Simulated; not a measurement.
# Run report: CH7GaO, geometry relaxation

- system: CH7GaO
- method: RKS r2SCAN-D4/def2-SVP

The input holds or restrains some coordinates. It belongs to a series of runs on one base structure; here: pulled along the bonds that form and break, towards end B. Figures and captions count atoms from 1; the log counts them from 0 in places.

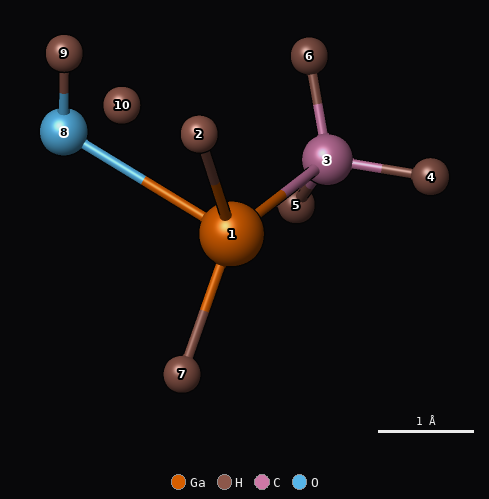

**Figure 1.** The structure as given in the input (ball-and-stick view, seen at a tilt; atoms are numbered from 1 in the order of the input). Sticks mark near contacts. Bond lengths as drawn: C–Ga 1.98 Å, C–H 1.11 Å, Ga–H 1.57 to 1.92 Å, Ga–O 2.09 Å and H–O 1.01 Å.

Input:
```yaml
crystal:
  periodic: [false, false, false]
  atoms:
    - { symbol: Ga, position_ang: [0.0, 0.0, 0.0] }
    - { symbol: H, position_ang: [0.0, 0.0, 1.92] }
    - { symbol: C, position_ang: [1.7147, 0.0, -0.99] }
    - { symbol: H, position_ang: [2.0443, -1.0462, -1.1602] }
    - { symbol: H, position_ang: [1.5782, 0.508, -1.9674] }
    - { symbol: H, position_ang: [2.4842, 0.5381, -0.3982] }
    - { symbol: H, position_ang: [-1.3596, 0.0, -0.785] }
    - { symbol: O, position_ang: [0.0937, 1.9812, 0.659] }
    - { symbol: H, position_ang: [0.4923, 2.0094, 1.5866] }
    - { symbol: H, position_ang: [0.0473, 1.0, 1.8157] }
basis:
  gaussian: { orbitals: def2-SVP }
hamiltonian:
  xc: r2scan
  dispersion: d4
relax:
  f_tol: 0.15
  max_steps: 25
  restrain:
    - { distance: [0, 7], at: 1.79, k: 30.0 }
    - { distance: [9, 1], at: 0.66, k: 30.0 }
    - { distance: [0, 1], at: 2.77, k: 30.0 }
    - { distance: [9, 7], at: 2.21, k: 30.0 }
```

Machine: 4 threads of Arm Neoverse V1, 24 GiB of memory available, shared host.

Run as:
```bash
dft run input.yaml --threads 4 --pin off --max-ram 5120MiB --backend cpu --events-out ev --progress --plain --runs-dir out
```

Log:
```
The last accepted step is kept in [file] (removed where the run ends without a failure and the disk answers)
Engine: dft, aarch64-unknown-linux-gnu
Functional definition: r2SCAN
  parameter k0 = 0.174
  parameter k1 = 0.065
  parameter a1 = 4.9479
  exchange = r2scan_x(k0 = k0, k1 = k1, a1 = a1)
  correlation = r2scan_c
1062 factors; their error is unknown
mean field evaluation 1: about -55550.6241 eV, gradient 7.5e1 eV
mean field evaluation 2: about -55442.9997 eV, gradient 1.9e2 eV
mean field evaluation 4: about -55561.9990 eV, gradient 1.2e1 eV
mean field evaluation 8: about -55562.3729 eV, gradient 2.4e-1 eV
mean field evaluation 16: about -55562.3340 eV, gradient 1.3e-4 eV
mean field -55562.33398853 eV, -2041.8781125758 hartree, gradient 3.7e-5 eV, S^2 0.000000; 0 other end points of the search recorded, 0 dependent functions left out
the calculation of the forces begins
reference -55562.33399963 eV, -2041.8781129838 hartree; 26, 26 occupied and 69, 69 virtual orbitals, 1062 factors
relax step   1: F+E_penalty+E_count = -55562.37602754 eV  Δ(F+E_penalty+E_count) = +0.000e0 eV  max|allowed force component| = 2.724e0 eV/Å  E_restraint = 21.18202621 eV  max|allowed force component, restraints' pulls added| = 2.648e1 eV/Å  Δτ_max = 0.0000 Å  (28 SCF iters, accepted)
  distance Ga 0 - O 7 = 2.0900 Å
  distance H 9 - H 1 = 1.0065 Å
  distance Ga 0 - H 1 = 1.9200 Å
  distance H 9 - O 7 = 1.5175 Å
these checks for a lower state are left out or cut short: starts, cluster_reference, orbital_swaps, neighbouring_geometries, increment
1062 factors; their error is unknown
mean field -55563.11283186 eV, -2041.9067345404 hartree, gradient 1.2e-5 eV, S^2 0.000000; 0 other end points of the search recorded, 0 dependent functions left out
[... from here on the field's lines of each further geometry are left out, up to the last ...]
relax step   2: F+E_penalty+E_count = -55563.15067522 eV  Δ(F+E_penalty+E_count) = -7.746e-1 eV  max|allowed force component| = 3.640e0 eV/Å  E_restraint = 7.98367826 eV  max|allowed force component, restraints' pulls added| = 1.481e1 eV/Å  Δτ_max = 0.1948 Å  (34 SCF iters, accepted)
relax step   3: F+E_penalty+E_count = -55563.83067069 eV  Δ(F+E_penalty+E_count) = -6.800e-1 eV  max|allowed force component| = 3.407e0 eV/Å  E_restraint = 1.47391133 eV  max|allowed force component, restraints' pulls added| = 7.618e0 eV/Å  Δτ_max = 0.1948 Å  (34 SCF iters, accepted)
relax step   4: F+E_penalty+E_count = -55564.43826952 eV  Δ(F+E_penalty+E_count) = -6.076e-1 eV  max|allowed force component| = 2.935e0 eV/Å  E_restraint = 0.01616404 eV  max|allowed force component, restraints' pulls added| = 2.036e0 eV/Å  Δτ_max = 0.1946 Å  (34 SCF iters, accepted)
relax step   5: F+E_penalty+E_count = -55564.63999030 eV  Δ(F+E_penalty+E_count) = -2.017e-1 eV  max|allowed force component| = 2.072e0 eV/Å  E_restraint = 0.04503814 eV  max|allowed force component, restraints' pulls added| = 1.771e0 eV/Å  Δτ_max = 0.1948 Å  (34 SCF iters, accepted)
relax step   6: F+E_penalty+E_count = -55564.81093093 eV  Δ(F+E_penalty+E_count) = -1.709e-1 eV  max|allowed force component| = 1.532e0 eV/Å  E_restraint = 0.06247664 eV  max|allowed force component, restraints' pulls added| = 7.142e-1 eV/Å  Δτ_max = 0.1998 Å  (29 SCF iters, accepted)
relax step   7: F+E_penalty+E_count = -55564.89009748 eV  Δ(F+E_penalty+E_count) = -7.917e-2 eV  max|allowed force component| = 1.661e0 eV/Å  E_restraint = 0.05811747 eV  max|allowed force component, restraints' pulls added| = 4.580e-1 eV/Å  Δτ_max = 0.2000 Å  (34 SCF iters, accepted)
relax step   8: F+E_penalty+E_count = -55564.90735501 eV  Δ(F+E_penalty+E_count) = -1.726e-2 eV  max|allowed force component| = 1.747e0 eV/Å  E_restraint = 0.05503798 eV  max|allowed force component, restraints' pulls added| = 2.041e-1 eV/Å  Δτ_max = 0.2000 Å  (28 SCF iters, accepted)
relax step   9: F+E_penalty+E_count = -55564.90764351 eV  Δ(F+E_penalty+E_count) = -2.885e-4 eV  max|allowed force component| = 1.752e0 eV/Å  E_restraint = 0.05481541 eV  max|allowed force component, restraints' pulls added| = 1.601e-1 eV/Å  Δτ_max = 0.1004 Å  (28 SCF iters, accepted)
the calculation of the forces begins
reference -55564.87601762 eV, -2041.9715304218 hartree; 26, 26 occupied and 69, 69 virtual orbitals, 1062 factors
relax step  10: F+E_penalty+E_count = -55564.91299069 eV  Δ(F+E_penalty+E_count) = -5.347e-3 eV  max|allowed force component| = 1.712e0 eV/Å  E_restraint = 0.05789881 eV  max|allowed force component, restraints' pulls added| = 7.521e-2 eV/Å  Δτ_max = 0.0974 Å  (29 SCF iters, accepted)
  distance Ga 0 - O 7 = 1.7949 Å
  distance H 9 - H 1 = 0.7211 Å
  distance Ga 0 - H 1 = 2.7698 Å
  distance H 9 - O 7 = 2.2201 Å
1062 factors; their error is unknown
mean field evaluation 96: about -55564.9147 eV, gradient 2.2e-1 eV
```

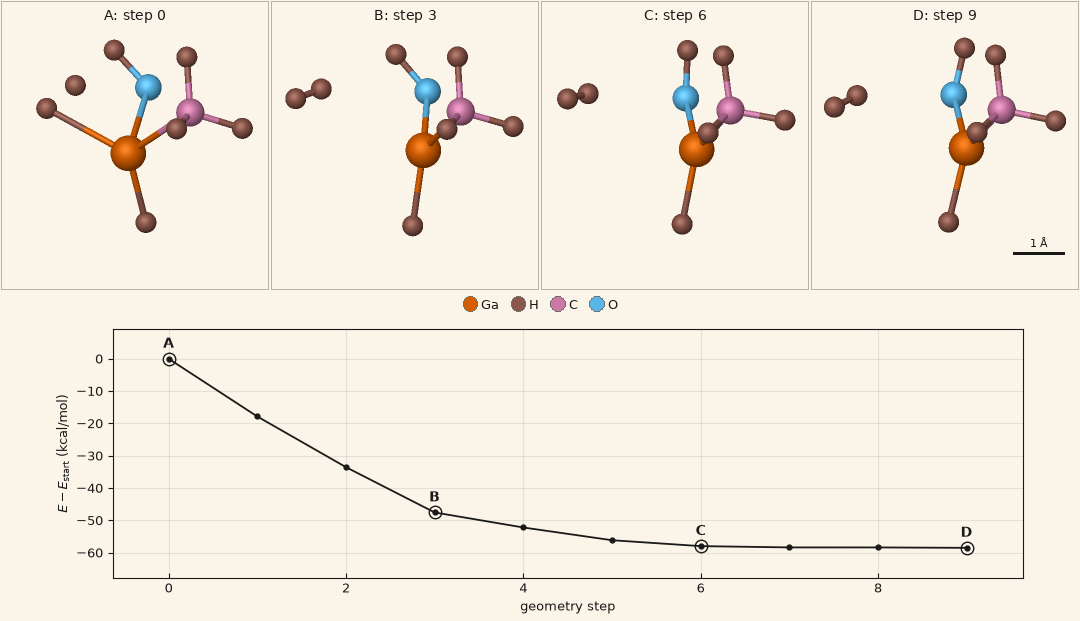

**Figure 2.** Frames of the restrained relaxation (ball-and-stick view, seen at a tilt) above the curves, on which the letters mark them (the first geometry is step 0 here and step 1 in the log).

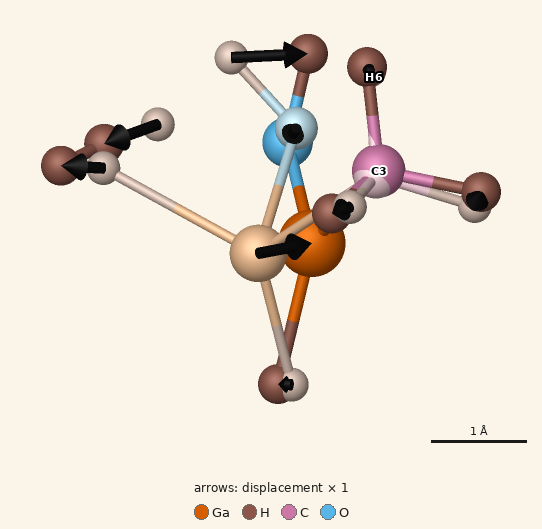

**Figure 3.** Start (faint) and end (solid) with the displacements as black arrows, at true length (ball-and-stick view, seen at a tilt). The two geometries are laid on each other by the best rigid fit. Over 9 geometry steps the energy falls by 58.5 kcal/mol. The largest force component goes from 2.7 to 1.7 eV/Å. The largest move after the best rigid fit is that of H9, 0.81 Å. By element the largest moves are H 0.81 Å, Ga 0.69 Å, O 0.30 Å, C 0.07 Å. Distances before and after: Ga1–H2 1.920 → 2.770 Å, Ga1–O8 2.090 → 1.795 Å, H2–H10 1.007 → 0.721 Å, O8–H9 1.010 → 0.967 Å. New bonds form: H2–H10 (1.01 → 0.72 Å). Among the angles that change: C3–Ga1–O8 96.8° → 119.5°, H7–Ga1–O8 101.3° → 111.6°, C3–Ga1–H7 120.0° → 128.8°. (Atoms are counted from 1 in the order of the input.)

```
mean field -55564.87600613 eV, -2041.9715299996 hartree, gradient 2.0e-5 eV, S^2 0.000000; 1 other end points of the search recorded, 0 dependent functions left out
the calculation of the forces begins
reference -55564.87601762 eV, -2041.9715304218 hartree; 26, 26 occupied and 69, 69 virtual orbitals, 1062 factors
Total energy: -55564.91300218 eV, -2041.9728895794 hartree
Atom 0 at    -0.033511     0.599017    -0.337851 Å, force    -0.013107    -0.113871    -0.112711 eV/Å
Atom 1 at     0.068609    -0.351972     2.261567 Å, force     0.134209    -1.712345     0.454668 eV/Å
Atom 2 at     1.740354     0.052936    -0.967156 Å, force     0.000756     0.010846     0.010930 eV/Å
Atom 3 at     1.842049    -1.043501    -0.951580 Å, force     0.003827    -0.002282    -0.002345 eV/Å
Atom 4 at     1.876775     0.379666    -2.011563 Å, force     0.002387    -0.009701    -0.008829 eV/Å
Atom 5 at     2.552203     0.492091    -0.367179 Å, force    -0.009111     0.000525     0.003508 eV/Å
Atom 6 at    -1.418579    -0.044095    -0.644885 Å, force     0.020741     0.016641     0.000463 eV/Å
Atom 7 at    -0.195689     2.057613     0.695468 Å, force     0.031861     0.343963    -0.043086 eV/Å
Atom 8 at     0.636921     2.500489     0.909043 Å, force    -0.058692    -0.025111    -0.034123 eV/Å
Atom 9 at     0.025968     0.348257     2.094637 Å, force    -0.112871     1.491336    -0.268474 eV/Å
Dipole moment:     0.426968    -0.098455    -0.105001 e Å
```

Trajectory as extended XYZ (Å, eV, eV/Å), 10 frames, from step=1 to step=10:
```
10
Properties=species:S:1:pos:R:3:forces:R:3 step=1 energy=-55562.37603
Ga    0.0000    0.0000    0.0000    0.4193   2.7245  -0.3490
H     0.0000    0.0000    1.9200    0.0797   0.4275   0.0650
C     1.7147    0.0000   -0.9900    0.3882  -0.9807   0.6645
H     2.0443   -1.0462   -1.1602    0.2153   0.3625  -0.1821
H     1.5782    0.5080   -1.9674   -0.2537  -0.1065   0.3381
H     2.4842    0.5381   -0.3982   -0.2174  -0.1925  -0.2335
H    -1.3596    0.0000   -0.7850   -0.1899  -0.5222   0.6373
O     0.0937    1.9812    0.6590    0.1765  -0.7430   1.9008
H     0.4923    2.0094    1.5866    0.5191   1.7462  -1.7278
H     0.0473    1.0000    1.8157   -1.1370  -2.7156  -1.1131
10
Properties=species:S:1:pos:R:3:forces:R:3 step=2 energy=-55563.15067
Ga    0.0050    0.1058   -0.1478    0.4383   3.6405   0.2064
H     0.0028    0.0460    2.1092    0.0178  -0.0199   0.4294
C     1.7282   -0.0061   -0.9941    0.6428  -0.9553   0.3388
H     2.0483   -1.0464   -1.1629    0.2649   0.1355  -0.2465
H     1.5774    0.5065   -1.9647   -0.0649  -0.0799   0.1781
H     2.4839    0.5367   -0.3994   -0.1450  -0.0966  -0.1636
H    -1.3722   -0.0050   -0.7857   -0.7026  -0.6190   0.2800
O     0.1062    1.9914    0.5715    0.6546  -0.9821   2.1327
H     0.4869    2.0248    1.5419   -0.6130   0.6855  -3.1851
H     0.0285    0.8369    1.9125   -0.4928  -1.7088   0.0297
10
Properties=species:S:1:pos:R:3:forces:R:3 step=3 energy=-55563.83067
Ga    0.0140    0.2550   -0.2728   -0.0171   2.5786   0.4893
H     0.0005    0.0404    2.2595   -0.0721  -2.6640   1.1785
C     1.7431   -0.0179   -0.9952    0.5218  -0.4974  -0.0544
H     2.0545   -1.0503   -1.1672    0.2195  -0.1332  -0.2290
H     1.5800    0.5022   -1.9618    0.2695  -0.1146   0.0393
H     2.4835    0.5358   -0.4017    0.0227  -0.0270  -0.1061
H    -1.3903   -0.0188   -0.7823   -0.6105  -0.4741   0.0888
O     0.1257    2.0031    0.4808    0.5957  -0.7019   2.5346
H     0.4650    2.0274    1.4688   -0.7819   0.3561  -3.4072
H     0.0191    0.7136    2.0524   -0.1476   1.6777  -0.5337
10
Properties=species:S:1:pos:R:3:forces:R:3 step=4 energy=-55564.43827
Ga    0.0140    0.4377   -0.3397   -0.6013  -0.0413  -0.1977
H    -0.0053   -0.0366    2.3891    0.0317  -2.9350   1.2346
C     1.7616   -0.0282   -1.0005   -0.0496   0.0839  -0.1491
H     2.0560   -1.0664   -1.1739   -0.0032  -0.1304  -0.0249
H     1.6466    0.4852   -1.9781    0.3700  -0.1192  -0.0495
H     2.5078    0.5226   -0.4157    0.1767  -0.0429  -0.0381
H    -1.4353   -0.0518   -0.7548    0.3250   0.0462   0.1634
O     0.0662    2.0437    0.4653   -0.1245   0.3836   0.6704
H     0.4931    2.0719    1.3397   -0.0014   0.2764  -0.7304
H    -0.0096    0.6125    2.1491   -0.1234   2.4787  -0.8788
10
Properties=species:S:1:pos:R:3:forces:R:3 step=5 energy=-55564.63999
Ga   -0.0176    0.4767   -0.3149    0.4307   0.0505  -0.3476
H     0.0067   -0.1092    2.4047    0.2378  -2.0724   0.9926
C     1.7614   -0.0210   -1.0032   -0.3133   0.3705  -0.0401
H     2.0245   -1.0739   -1.1598   -0.0828  -0.0724   0.0782
H     1.7256    0.4745   -1.9978    0.1469  -0.1398   0.0943
H     2.5349    0.4986   -0.4204    0.1241  -0.0901   0.0069
H    -1.4120   -0.0611   -0.7015   -0.1994  -0.1039   0.0091
O    -0.0726    2.0782    0.5134    1.1201   0.3173   1.6560
H     0.6126    2.1941    1.2463   -1.1864  -0.0457  -1.7108
H    -0.0684    0.5337    2.1139   -0.2778   1.7860  -0.7386
10
Properties=species:S:1:pos:R:3:forces:R:3 step=6 energy=-55564.81093
Ga   -0.0300    0.5540   -0.3546    0.0705   0.0013  -0.1026
H     0.1811   -0.1638    2.3238    0.5660  -1.5320   0.6317
C     1.7432    0.0158   -0.9750   -0.0085   0.0660  -0.1099
H     1.8834   -1.0760   -1.0428    0.0086   0.1212  -0.0294
H     1.8038    0.4432   -1.9970    0.0995  -0.1761   0.0818
H     2.5575    0.4680   -0.3876   -0.0232  -0.0681   0.0193
H    -1.4087   -0.0658   -0.7218   -0.0387   0.0385  -0.0070
O    -0.1561    2.0888    0.5766    0.4224   0.2727   0.6237
H     0.6080    2.2623    1.1689   -0.5434   0.0046  -0.7142
H    -0.0873    0.4641    2.0900   -0.5532   1.2718  -0.3933
10
Properties=species:S:1:pos:R:3:forces:R:3 step=7 energy=-55564.89010
Ga   -0.0410    0.5800   -0.3587   -0.2537  -0.1509  -0.2290
H     0.2073   -0.2664    2.2732    0.4383  -1.6612   0.4964
C     1.7347    0.0255   -0.9558    0.0574   0.0354  -0.0471
H     1.8555   -1.0690   -0.9926   -0.0274   0.0469   0.0208
H     1.8701    0.4079   -1.9840    0.0243  -0.0478   0.0400
H     2.5325    0.4581   -0.3329    0.0197  -0.0302   0.0038
H    -1.4475    0.0043   -0.7241    0.1032  -0.0241  -0.0027
O    -0.2380    2.0567    0.6394    0.4107   0.4316   0.2307
H     0.6013    2.3838    1.0102   -0.3637  -0.0140  -0.2198
H     0.0201    0.4095    2.1059   -0.4087   1.4143  -0.2934
10
Properties=species:S:1:pos:R:3:forces:R:3 step=8 energy=-55564.90736
Ga   -0.0361    0.6124   -0.3378    0.0429  -0.1958  -0.0259
H     0.1108   -0.3586    2.2559    0.2821  -1.7470   0.4873
C     1.7395    0.0495   -0.9537   -0.0361   0.0778  -0.0402
H     1.8266   -1.0476   -0.9540   -0.0047  -0.0193  -0.0045
H     1.8684    0.3899   -1.9947    0.0485  -0.0332  -0.0334
H     2.5636    0.4716   -0.3577   -0.0469   0.0087   0.0177
H    -1.4136   -0.0562   -0.6419    0.0485   0.0771   0.0047
O    -0.1926    2.0646    0.7059    0.1207   0.4435  -0.0613
H     0.6354    2.5375    0.8868   -0.2041  -0.1537  -0.0515
H    -0.0068    0.3273    2.0718   -0.2509   1.5418  -0.2929
10
Properties=species:S:1:pos:R:3:forces:R:3 step=9 energy=-55564.90764
Ga   -0.0076    0.5927   -0.3134   -0.0313  -0.0685  -0.1477
H     0.0152   -0.3638    2.2860    0.2045  -1.7522   0.5154
C     1.7505    0.0614   -0.9906    0.0126  -0.0214   0.1601
H     1.8544   -1.0335   -0.9667    0.0201  -0.0448  -0.0143
H     1.8751    0.3814   -2.0338   -0.0202   0.0335  -0.1412
H     2.5682    0.5046   -0.4039    0.0340   0.0110   0.0247
H    -1.3901   -0.0692   -0.5753   -0.0176  -0.0014  -0.0090
O    -0.1641    2.0589    0.7101    0.0723   0.3646  -0.0453
H     0.6613    2.5350    0.8805   -0.1027  -0.0761  -0.0261
H    -0.0678    0.3229    2.0874   -0.1718   1.5553  -0.3165
10
Properties=species:S:1:pos:R:3:forces:R:3 step=10 energy=-55564.91299
Ga   -0.0335    0.5990   -0.3379   -0.0131  -0.1139  -0.1127
H     0.0686   -0.3520    2.2616    0.1342  -1.7123   0.4547
C     1.7404    0.0529   -0.9672    0.0008   0.0108   0.0109
H     1.8420   -1.0435   -0.9516    0.0038  -0.0023  -0.0023
H     1.8768    0.3797   -2.0116    0.0024  -0.0097  -0.0088
H     2.5522    0.4921   -0.3672   -0.0091   0.0005   0.0035
H    -1.4186   -0.0441   -0.6449    0.0207   0.0166   0.0005
O    -0.1957    2.0576    0.6955    0.0319   0.3440  -0.0431
H     0.6369    2.5005    0.9090   -0.0587  -0.0251  -0.0341
H     0.0260    0.3483    2.0946   -0.1129   1.4913  -0.2685
```

Results in brief:

```csv
quantity,value
outcome,converged under the restraints of the input
total energy,−55564.9130 eV
mean-field energy,−55564.8760 eV
"largest force (length of the vector) at the end, held atoms and coordinates included",1.777 eV/Å
wall time,20 s (CPU time 73 s)
peak memory,0.16 GiB
```
